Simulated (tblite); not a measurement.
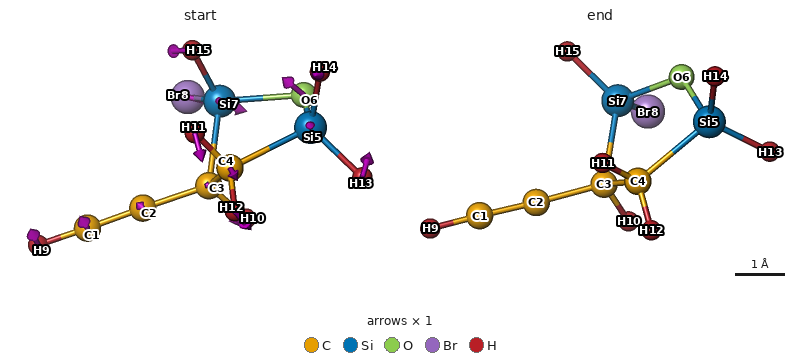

The structure of C$_{4}$H$_{7}$BrOSi$_{2}$ before (left) and after (right) a relaxation, at one scale. The purple arrows give the displacements, at their true length.

The picture is a ball-and-stick view, seen from a free direction.

All numbers below come from tblite, GFN2-xTB geometry optimisation, gas phase. 

### What changed between the two?

The largest move after the best rigid fit is that of Br8, 1.27 Å. By element the largest moves are Br 1.27 Å, H 1.00 Å, O 0.76 Å, C 0.45 Å, Si 0.20 Å. Near-neighbour distances that change, for instance: O6–Si7 1.739 → 1.622 Å, Si5–O6 1.724 → 1.649 Å, Si7–Br8 2.229 → 2.199 Å, C3–H10 1.125 → 1.099 Å. Among the angles between lasting bonds that change: Si5–O6–Si7 99.5° → 119.8°, C4–C3–Si7 96.8° → 106.4°, C3–C4–Si5 99.7° → 108.1°. Among other motions, torsion angles change about C3–Si7 by about 45°, O6–Si7 by about 40°, Si5–O6 by about 25°. Over 87 geometry steps the energy falls by 0.955 eV.

The GFN2-xTB geometry optimisation behind this (15 atoms in its input) took 1.4 s (wall time) on one thread of Arm Neoverse N1, with a peak memory of 0.18 GiB. The host was shared with other jobs.
